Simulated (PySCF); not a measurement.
Frequency calculation of SiCl$_{3}$F

- system: SiCl$_{3}$F
- method: RKS PBE0-D4/def2-TZVP, density fitting (PySCF 2.14.0)

The geometry comes from this level: PBE0-D4/def2-TZVP.

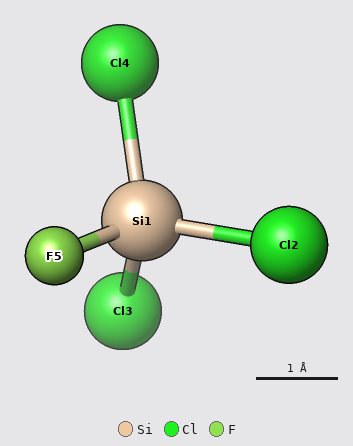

**Figure 1.** The structure (ball-and-stick view, seen at a tilt; atoms are numbered from 1 in the order of the input). Bond lengths as drawn: Cl–Si 2.01 Å and F–Si 1.57 Å.

Key numbers:

```json
{"quantity": "outcome", "value": "converged"}
{"quantity": "total energy", "value": "−48153.3394 eV"}
{"quantity": "hardware", "value": "4 threads of Arm Neoverse V2, 23 GiB of memory available, shared host"}
{"quantity": "wall time", "value": "2.9 min (CPU time 10 min)"}
{"quantity": "peak memory", "value": "2.6 GiB"}
```

Input file:
```python
import json, numpy as np
from pyscf import gto, scf, dft, mp, cc
EV, BOHR = 27.211386245988, 0.529177210903
mol = gto.M(atom="""
Si -1.090206 0.272562 0.100533
Cl -0.621252 -1.313185 -1.049755
Cl -2.269378 -0.289458 1.634004
Cl -1.990420 1.701654 -0.997185
F 0.242715 0.867486 0.692059
""", basis="def2-tzvp", charge=0, spin=0, max_memory=8670, verbose=0)
def mean_field(mol, dm=None):
    mf = dft.RKS(mol, xc="pbe0").density_fit()
    mf.conv_tol = 1e-9; mf.grids.level = 4
    mf.kernel(dm0=dm)
    if not mf.converged: mf = mf.newton().run(mf.mo_coeff, mf.mo_occ)
    assert mf.converged
    return mf
def d4(mol):
    from pyscf.dispersion.dftd4 import DFTD4Dispersion
    real = gto.M(atom=[(mol.atom_pure_symbol(i), mol.atom_coord(i)) for i in range(5)], unit='B', charge=mol.charge, spin=None, basis='def2-svp', verbose=0)
    r = DFTD4Dispersion(real, xc="pbe0", atm=True).get_dispersion(grad=True); return r["energy"], r["gradient"]
def energy_and_gradient(mol, dm=None):
    mf = mean_field(mol, dm); e, g = d4(mol)
    return mf, (mf.e_tot + e) * EV, (mf.nuc_grad_method().kernel()[:5] + g) * EV / BOHR
out = {}
from pyscf.hessian import thermo
mf = mean_field(mol); n = mol.natm; h = mf.Hessian().kernel(); x0 = mol.atom_coords()
for i in range(n):
    for a in range(3):
        g = []
        for s in (1, -1):
            x = x0.copy(); x[i, a] += s * 0.005; g.append(d4(mol.set_geom_(x, unit='B', inplace=False))[1])
        h[i, :, a, :] += (g[0] - g[1]) / 0.01
for i in range(n): h[i, i] -= h[i].sum(0)  # translational sum rule: the analytic Hessian lacks the grid's response
w = thermo.harmonic_analysis(mol, h, imaginary_freq=False)['freq_wavenumber']; r = w[w > 0] * 1.239842e-4; T = [298.15, 498.15, 698.15, 898.15]
print("Vibrations: " + " ".join(f"{a:.2f}" for a in w) + f" cm⁻¹, zero-point energy {r.sum() / 2:.6f} eV")
A = [r.sum() / 2 + 8.617333e-5 * t * np.log(1 - np.exp(-r / 8.617333e-5 / t)).sum() for t in T]
out.update(energy=(mf.e_tot + d4(mol)[0]) * EV, converged=True, hessian=(h.transpose(0, 2, 1, 3).reshape(3 * n, -1) * EV / BOHR**2).round(5).tolist(), temperatures=T, free_energy=A)
out['s2'] = mf.spin_square()[0]; out['nelec'] = mol.nelec
print(f"Total energy {out['energy']:.6f} eV, <S^2> {out['s2']:.4f}")
json.dump(out, open("out.json", "w"), default=float)
```

Launched with:
```bash
OMP_NUM_THREADS=4 python run.py
```

What the program printed:
```
Vibrations: 160.29 160.30 232.66 275.34 275.36 463.59 642.11 642.17 944.17 cm⁻¹, zero-point energy 0.235321 eV
Total energy -48153.339439 eV, <S^2> 0.0000
```

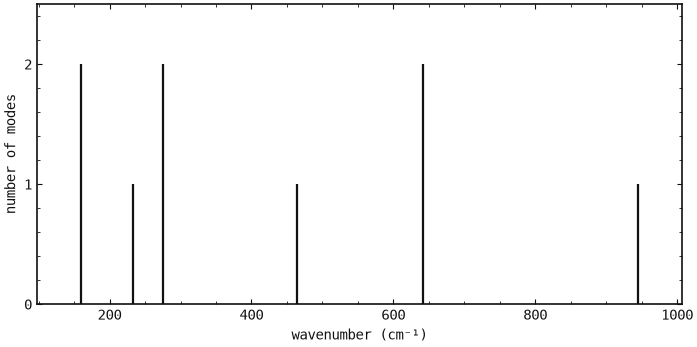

**Figure 2.** Harmonic vibrational wavenumbers from the force constants; neighbouring modes closer than 4 cm⁻¹ are counted in one stick. 9 modes from 160 to 944 cm⁻¹, none imaginary.
